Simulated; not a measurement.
## ZnH₂ClF: geometry relaxation

- system: ZnH₂ClF
- method: RHF/def2-SVP

The input holds or restrains some coordinates. It belongs to a series of runs on one base structure; here: pulled along the bonds that form and break, towards end A. Figures and captions count atoms from 1; the log counts them from 0 in places.

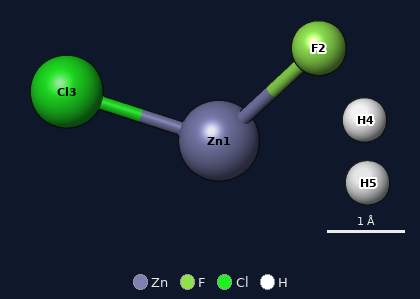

*The starting structure (ball-and-stick view, seen at a tilt; atoms are numbered from 1 in the order of the input). Sticks mark near contacts.*

## Results in brief

| quantity | value |
| --- | --- |
| outcome | converged under the restraints of the input |
| total energy | −63606.1844 eV |
| mean-field energy | −63606.1844 eV |
| largest force (length of the vector) at the end, held atoms and coordinates included | 2.376 eV/Å |
| hardware | 1 thread of an Arm (aarch64) CPU, shared host |
| wall time | 10 s |
| peak memory | 0.13 GiB |

## Input
```yaml
crystal:
  periodic: [false, false, false]
  atoms:
    - { symbol: Zn, position_ang: [-0.4392, -0.4095, -0.5515] }
    - { symbol: F, position_ang: [0.8998, 0.1803, 0.9934] }
    - { symbol: Cl, position_ang: [-0.1847, -2.3842, -1.1633] }
    - { symbol: H, position_ang: [0.2144, 1.1091, 0.6416] }
    - { symbol: H, position_ang: [-0.4903, 1.5043, 0.0798] }
basis:
  gaussian: { orbitals: def2-SVP }
hamiltonian:
  xc: hf
relax:
  f_tol: 0.15
  max_steps: 25
  restrain:
    - { distance: [0, 4], at: 2.83, k: 30.0 }
    - { distance: [3, 1], at: 2.18, k: 30.0 }
    - { distance: [0, 1], at: 1.79, k: 30.0 }
    - { distance: [3, 4], at: 0.62, k: 30.0 }
```

Launch command:
```bash
dft run input.yaml --threads 1 --pin off --max-ram 2048MiB --backend cpu --events-out ev --progress --plain --runs-dir out
```

## What the program printed
```
The last accepted step is kept in [file] (removed where the run ends without a failure and the disk answers)
Engine: dft, aarch64-unknown-linux-gnu
Functional definition: HF
  exchange = exact_x
  correlation = 0
738 factors; integrals over basis functions are off by at most 2.1e-4 eV
mean field evaluation 1: about -63602.0349 eV, gradient 3.2e1 eV
mean field evaluation 2: about -63602.1883 eV, gradient 3.2e1 eV
mean field evaluation 4: about -63604.4990 eV, gradient 2.0e0 eV
mean field evaluation 8: about -63604.5215 eV, gradient 2.2e-1 eV
mean field -63604.52170009 eV, -2337.4230597851 hartree, gradient 2.3e-5 eV, S^2 0.000000; 0 other end points of the search recorded, 0 dependent functions left out
the calculation of the forces begins
reference -63604.52170009 eV, -2337.4230597851 hartree; 29, 29 occupied and 44, 44 virtual orbitals, 738 factors
relax step   1: F+E_penalty+E_count = -63604.52170009 eV  Δ(F+E_penalty+E_count) = +0.000e0 eV  max|allowed force component| = 2.011e0 eV/Å  E_restraint = 27.85034931 eV  max|allowed force component, restraints' pulls added| = 2.566e1 eV/Å  Δτ_max = 0.0000 Å  (39 SCF iters, accepted)
  distance Zn 0 - H 4 = 2.0159 Å
  distance H 3 - F 1 = 1.2067 Å
  distance Zn 0 - F 1 = 2.1278 Å
  distance H 3 - H 4 = 0.9841 Å
these checks for a lower state are left out or cut short: starts, cluster_reference, orbital_swaps, neighbouring_geometries, increment
738 factors; integrals over basis functions are off by at most 2.3e-4 eV
mean field evaluation 16: about -63604.2397 eV, gradient 1.3e0 eV
mean field -63604.49713009 eV, -2337.4221568544 hartree, gradient 9.3e-6 eV, S^2 0.000000; 0 other end points of the search recorded, 0 dependent functions left out
the calculation of the forces begins
reference -63604.49713009 eV, -2337.4221568544 hartree; 29, 29 occupied and 44, 44 virtual orbitals, 738 factors
relax step   2: F+E_penalty+E_count = -63604.49713009 eV  Δ(F+E_penalty+E_count) = +2.457e-2 eV  max|allowed force component| = 3.310e0 eV/Å  E_restraint = 12.18652317 eV  max|allowed force component, restraints' pulls added| = 1.978e1 eV/Å  Δτ_max = 0.1983 Å  (44 SCF iters, accepted)
  distance Zn 0 - H 4 = 2.3213 Å
  distance H 3 - F 1 = 1.5054 Å
  distance Zn 0 - F 1 = 2.0383 Å
  distance H 3 - H 4 = 0.8121 Å
these checks for a lower state are left out or cut short: starts, cluster_reference, orbital_swaps, neighbouring_geometries, increment
738 factors; integrals over basis functions are off by at most 2.6e-4 eV
mean field evaluation 32: about -63604.8222 eV, gradient 8.6e-6 eV
mean field -63604.82224309 eV, -2337.4341045366 hartree, gradient 8.7e-6 eV, S^2 0.000000; 0 other end points of the search recorded, 0 dependent functions left out
the calculation of the forces begins
reference -63604.82224309 eV, -2337.4341045366 hartree; 29, 29 occupied and 44, 44 virtual orbitals, 738 factors
relax step   3: F+E_penalty+E_count = -63604.82224309 eV  Δ(F+E_penalty+E_count) = -3.251e-1 eV  max|allowed force component| = 3.367e0 eV/Å  E_restraint = 3.67991293 eV  max|allowed force component, restraints' pulls added| = 1.036e1 eV/Å  Δτ_max = 0.1946 Å  (37 SCF iters, accepted)
  distance Zn 0 - H 4 = 2.5054 Å
  distance H 3 - F 1 = 1.8372 Å
  distance Zn 0 - F 1 = 1.9260 Å
  distance H 3 - H 4 = 0.6829 Å
these checks for a lower state are left out or cut short: starts, cluster_reference, orbital_swaps, neighbouring_geometries, increment
738 factors; integrals over basis functions are off by at most 4.6e-4 eV
mean field -63605.42725714 eV, -2337.4563383928 hartree, gradient 9.3e-6 eV, S^2 0.000000; 0 other end points of the search recorded, 0 dependent functions left out
the calculation of the forces begins
reference -63605.42725714 eV, -2337.4563383928 hartree; 29, 29 occupied and 44, 44 virtual orbitals, 738 factors
relax step   4: F+E_penalty+E_count = -63605.42725714 eV  Δ(F+E_penalty+E_count) = -6.050e-1 eV  max|allowed force component| = 2.681e0 eV/Å  E_restraint = 0.14242149 eV  max|allowed force component, restraints' pulls added| = 3.115e0 eV/Å  Δτ_max = 0.1918 Å  (38 SCF iters, accepted)
  distance Zn 0 - H 4 = 2.7675 Å
  distance H 3 - F 1 = 2.1276 Å
  distance Zn 0 - F 1 = 1.7779 Å
  distance H 3 - H 4 = 0.6719 Å
these checks for a lower state are left out or cut short: starts, cluster_reference, orbital_swaps, neighbouring_geometries, increment
739 factors; integrals over basis functions are off by at most 4.0e-4 eV
mean field -63605.87437725 eV, -2337.4727697536 hartree, gradient 9.0e-6 eV, S^2 0.000000; 0 other end points of the search recorded, 0 dependent functions left out
the calculation of the forces begins
reference -63605.87437725 eV, -2337.4727697536 hartree; 29, 29 occupied and 44, 44 virtual orbitals, 739 factors
relax step   5: F+E_penalty+E_count = -63605.87437725 eV  Δ(F+E_penalty+E_count) = -4.471e-1 eV  max|allowed force component| = 1.840e0 eV/Å  E_restraint = 0.11566225 eV  max|allowed force component, restraints' pulls added| = 7.808e-1 eV/Å  Δτ_max = 0.2000 Å  (37 SCF iters, accepted)
  distance Zn 0 - H 4 = 2.8118 Å
  distance H 3 - F 1 = 2.1614 Å
  distance Zn 0 - F 1 = 1.7783 Å
  distance H 3 - H 4 = 0.7031 Å
these checks for a lower state are left out or cut short: starts, cluster_reference, orbital_swaps, neighbouring_geometries, increment
739 factors; integrals over basis functions are off by at most 3.5e-4 eV
mean field -63606.10066065 eV, -2337.4810855154 hartree, gradient 9.1e-6 eV, S^2 0.000000; 0 other end points of the search recorded, 0 dependent functions left out
the calculation of the forces begins
reference -63606.10066065 eV, -2337.4810855154 hartree; 29, 29 occupied and 44, 44 virtual orbitals, 739 factors
relax step   6: F+E_penalty+E_count = -63606.10066065 eV  Δ(F+E_penalty+E_count) = -2.263e-1 eV  max|allowed force component| = 1.569e0 eV/Å  E_restraint = 0.11979285 eV  max|allowed force component, restraints' pulls added| = 6.956e-1 eV/Å  Δτ_max = 0.2000 Å  (36 SCF iters, accepted)
  distance Zn 0 - H 4 = 2.8436 Å
  distance H 3 - F 1 = 2.1877 Å
  distance Zn 0 - F 1 = 1.7743 Å
  distance H 3 - H 4 = 0.7066 Å
these checks for a lower state are left out or cut short: starts, cluster_reference, orbital_swaps, neighbouring_geometries, increment
739 factors; integrals over basis functions are off by at most 3.7e-4 eV
mean field evaluation 64: about -63606.1374 eV, gradient 2.2e-3 eV
mean field -63606.13742976 eV, -2337.4824367551 hartree, gradient 9.6e-6 eV, S^2 0.000000; 0 other end points of the search recorded, 0 dependent functions left out
the calculation of the forces begins
reference -63606.13742976 eV, -2337.4824367551 hartree; 29, 29 occupied and 44, 44 virtual orbitals, 739 factors
relax step   7: F+E_penalty+E_count = -63606.13742976 eV  Δ(F+E_penalty+E_count) = -3.677e-2 eV  max|allowed force component| = 1.735e0 eV/Å  E_restraint = 0.10045039 eV  max|allowed force component, restraints' pulls added| = 3.617e-1 eV/Å  Δτ_max = 0.1743 Å  (37 SCF iters, accepted)
  distance Zn 0 - H 4 = 2.8450 Å
  distance H 3 - F 1 = 2.1869 Å
  distance Zn 0 - F 1 = 1.7796 Å
  distance H 3 - H 4 = 0.6995 Å
these checks for a lower state are left out or cut short: starts, cluster_reference, orbital_swaps, neighbouring_geometries, increment
739 factors; integrals over basis functions are off by at most 3.6e-4 eV
mean field -63606.17525914 eV, -2337.4838269593 hartree, gradient 1.0e-5 eV, S^2 0.000000; 0 other end points of the search recorded, 0 dependent functions left out
the calculation of the forces begins
reference -63606.17525914 eV, -2337.4838269593 hartree; 29, 29 occupied and 44, 44 virtual orbitals, 739 factors
relax step   8: F+E_penalty+E_count = -63606.17525914 eV  Δ(F+E_penalty+E_count) = -3.783e-2 eV  max|allowed force component| = 1.317e0 eV/Å  E_restraint = 0.12652992 eV  max|allowed force component, restraints' pulls added| = 7.486e-1 eV/Å  Δτ_max = 0.1380 Å  (38 SCF iters, accepted)
  distance Zn 0 - H 4 = 2.8449 Å
  distance H 3 - F 1 = 2.2066 Å
  distance Zn 0 - F 1 = 1.7811 Å
  distance H 3 - H 4 = 0.7062 Å
these checks for a lower state are left out or cut short: starts, cluster_reference, orbital_swaps, neighbouring_geometries, increment
739 factors; integrals over basis functions are off by at most 3.7e-4 eV
mean field -63606.18441660 eV, -2337.4841634897 hartree, gradient 1.0e-5 eV, S^2 0.000000; 0 other end points of the search recorded, 0 dependent functions left out
the calculation of the forces begins
reference -63606.18441660 eV, -2337.4841634897 hartree; 29, 29 occupied and 44, 44 virtual orbitals, 739 factors
relax step   9: F+E_penalty+E_count = -63606.18441660 eV  Δ(F+E_penalty+E_count) = -9.157e-3 eV  max|allowed force component| = 1.673e0 eV/Å  E_restraint = 0.09431038 eV  max|allowed force component, restraints' pulls added| = 5.211e-2 eV/Å  Δτ_max = 0.0702 Å  (38 SCF iters, accepted)
  distance Zn 0 - H 4 = 2.8331 Å
  distance H 3 - F 1 = 2.1850 Å
  distance Zn 0 - F 1 = 1.7751 Å
  distance H 3 - H 4 = 0.6977 Å
739 factors; integrals over basis functions are off by at most 3.7e-4 eV
mean field evaluation 96: about -63606.1844 eV, gradient 1.0e-5 eV
```

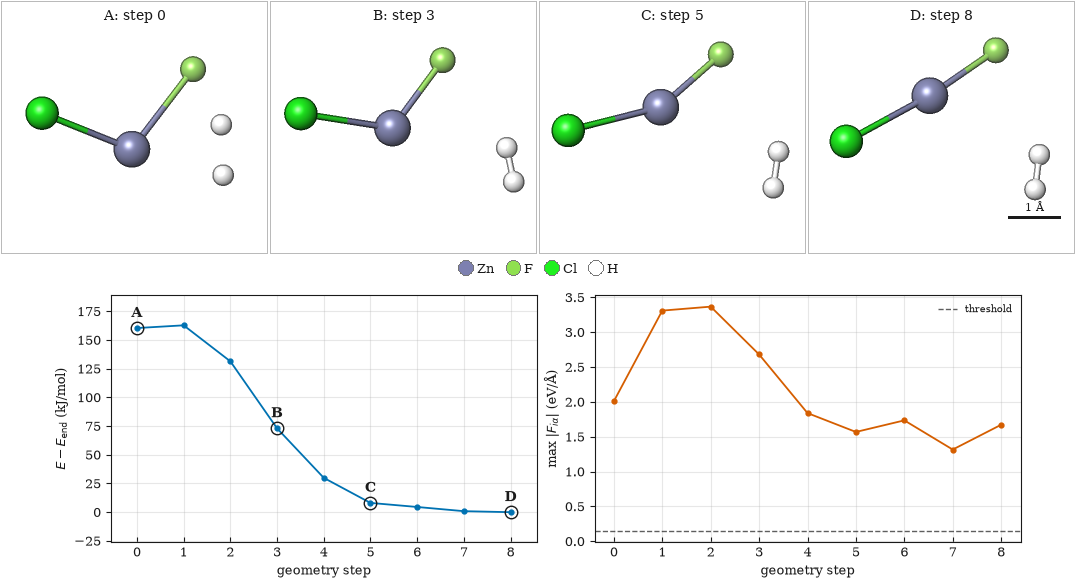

*Frames of the restrained relaxation (ball-and-stick view, seen at a tilt) above the curves, on which the letters mark them (the first geometry is step 0 here and step 1 in the log).*

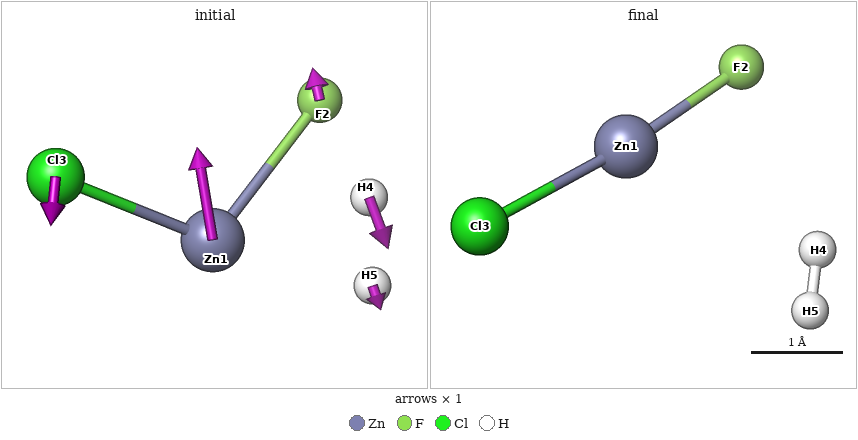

*Before (left) and after (right) the restrained relaxation, at one scale (ball-and-stick view, seen at a tilt). The pink arrows give the displacements, at true length.*

Over 8 geometry steps the energy falls by 160.4 kJ/mol. The largest force component goes from 2 to 1.7 eV/Å. The largest move after the best rigid fit is that of Zn1, 1.05 Å. By element the largest moves are Zn 1.05 Å, H 0.62 Å, Cl 0.56 Å, F 0.38 Å. Distances before and after: Zn1–F2 2.128 → 1.775 Å, H4–H5 0.984 → 0.698 Å, Zn1–Cl3 2.083 → 2.129 Å. New bonds form: H4–H5 (0.98 → 0.70 Å). Among the angles that change: F2–Zn1–Cl3 113.5° → 174.8°. (Atoms are counted from 1 in the order of the input.)

```
mean field -63606.18441660 eV, -2337.4841634897 hartree, gradient 1.0e-5 eV, S^2 0.000000; 1 other end points of the search recorded, 0 dependent functions left out
the calculation of the forces begins
reference -63606.18441660 eV, -2337.4841634897 hartree; 29, 29 occupied and 44, 44 virtual orbitals, 739 factors
Total energy: -63606.18441660 eV, -2337.4841634897 hartree
Atom 0 at     0.284501    -0.969229    -0.061928 Å, force     0.263038     0.158365     0.340061 eV/Å
Atom 1 at     1.127684    -0.058642     1.207240 Å, force    -0.138508    -0.352826    -0.283615 eV/Å
Atom 2 at    -0.618098    -2.211509    -1.535943 Å, force    -0.003899     0.052108     0.019494 eV/Å
Atom 3 at    -0.151376     1.531620     0.426773 Å, force     1.551900    -0.490510     1.488972 eV/Å
Atom 4 at    -0.642709     1.707760    -0.036141 Å, force    -1.672531     0.632863    -1.564912 eV/Å
Dipole moment:    -0.065180     0.033982    -0.051744 e Å
```

## Trajectory as extended XYZ (Å, eV, eV/Å), 9 frames, from step=1 to step=9
```
5
Properties=species:S:1:pos:R:3:forces:R:3 step=1 energy=-63604.52170
Zn   -0.4392   -0.4095   -0.5515    1.1536   2.0110   1.8481
F     0.8998    0.1803    0.9934   -1.0074   0.5731  -0.7608
Cl   -0.1847   -2.3842   -1.1633   -0.2329  -0.8785  -0.5853
H     0.2144    1.1091    0.6416    0.6277  -1.2026   0.1923
H    -0.4903    1.5043    0.0798   -0.5410  -0.5029  -0.6942
5
Properties=species:S:1:pos:R:3:forces:R:3 step=2 energy=-63604.49713
Zn   -0.3622   -0.5359   -0.5184    2.0734   3.1210   3.3102
F     0.9164    0.0404    0.9606   -1.1959  -0.9029  -1.4488
Cl   -0.1841   -2.4197   -1.1776   -0.2629  -2.5812  -1.3827
H     0.0924    1.2366    0.5654   -0.4879   0.5607  -0.2899
H    -0.4625    1.6786    0.1701   -0.1267  -0.1976  -0.1888
5
Properties=species:S:1:pos:R:3:forces:R:3 step=3 energy=-63604.82224
Zn   -0.2853   -0.6138   -0.4672    2.1598   2.9298   3.3670
F     0.9433   -0.1201    0.9314   -1.3828  -0.3780  -1.4291
Cl   -0.1891   -2.4594   -1.2000   -0.4282  -2.9928  -1.7473
H    -0.0044    1.4012    0.5275    2.1975  -1.6506   1.5982
H    -0.4644    1.7921    0.2083   -2.5463   2.0916  -1.7888
5
Properties=species:S:1:pos:R:3:forces:R:3 step=4 energy=-63605.42726
Zn   -0.1723   -0.7185   -0.3867    0.9294   0.5212   1.1201
F     0.9571   -0.2509    0.9043   -0.2516   0.5055   0.0196
Cl   -0.2198   -2.5762   -1.2821   -0.5628  -1.2053  -1.0879
H    -0.0542    1.5857    0.5427    2.5659  -1.9898   1.8424
H    -0.5108    1.9600    0.2218   -2.6810   2.1683  -1.8942
5
Properties=species:S:1:pos:R:3:forces:R:3 step=5 energy=-63605.87438
Zn   -0.0126   -0.8154   -0.3153    0.8284   0.2212   1.0350
F     0.9705   -0.1778    1.0224   -0.2281   0.1210  -0.2628
Cl   -0.3515   -2.5644   -1.4022   -0.4365  -0.5220  -0.6949
H     0.0084    1.6789    0.4761    1.6760  -0.5550   0.7845
H    -0.6147    1.8787    0.2190   -1.8398   0.7349  -0.8618
5
Properties=species:S:1:pos:R:3:forces:R:3 step=6 energy=-63606.10066
Zn    0.1349   -0.8860   -0.2001    0.4087  -0.3538   0.3469
F     1.0497   -0.1210    1.1136   -0.1871  -0.0888  -0.2898
Cl   -0.4846   -2.4762   -1.4973   -0.0851   0.3035   0.0182
H    -0.0571    1.6523    0.4681    1.4326  -0.4385   0.9293
H    -0.6429    1.8308    0.1157   -1.5691   0.5776  -1.0046
5
Properties=species:S:1:pos:R:3:forces:R:3 step=7 energy=-63606.13743
Zn    0.1394   -0.9722   -0.0487    0.5069  -0.0480   0.0731
F     1.1246   -0.0658    1.1237   -0.3278  -0.3545  -0.2398
Cl   -0.5260   -2.3440   -1.5643   -0.0389   0.2686   0.2551
H    -0.1056    1.6170    0.4625    1.5952  -0.4405   1.3226
H    -0.6324    1.7650    0.0268   -1.7353   0.5745  -1.4109
5
Properties=species:S:1:pos:R:3:forces:R:3 step=8 energy=-63606.17526
Zn    0.2332   -0.9305   -0.0570    0.2800  -0.1975   0.0815
F     1.1614   -0.0821    1.2043   -0.3184  -0.3065  -0.3793
Cl   -0.5907   -2.2624   -1.5449    0.1150   0.3683   0.3302
H    -0.1607    1.4992    0.4164    1.2400  -0.5527   1.1599
H    -0.6432    1.7757   -0.0188   -1.3166   0.6884  -1.1923
5
Properties=species:S:1:pos:R:3:forces:R:3 step=9 energy=-63606.18442
Zn    0.2845   -0.9692   -0.0619    0.2630   0.1584   0.3401
F     1.1277   -0.0586    1.2072   -0.1385  -0.3528  -0.2836
Cl   -0.6181   -2.2115   -1.5359   -0.0039   0.0521   0.0195
H    -0.1514    1.5316    0.4268    1.5519  -0.4905   1.4890
H    -0.6427    1.7078   -0.0361   -1.6725   0.6329  -1.5649
```
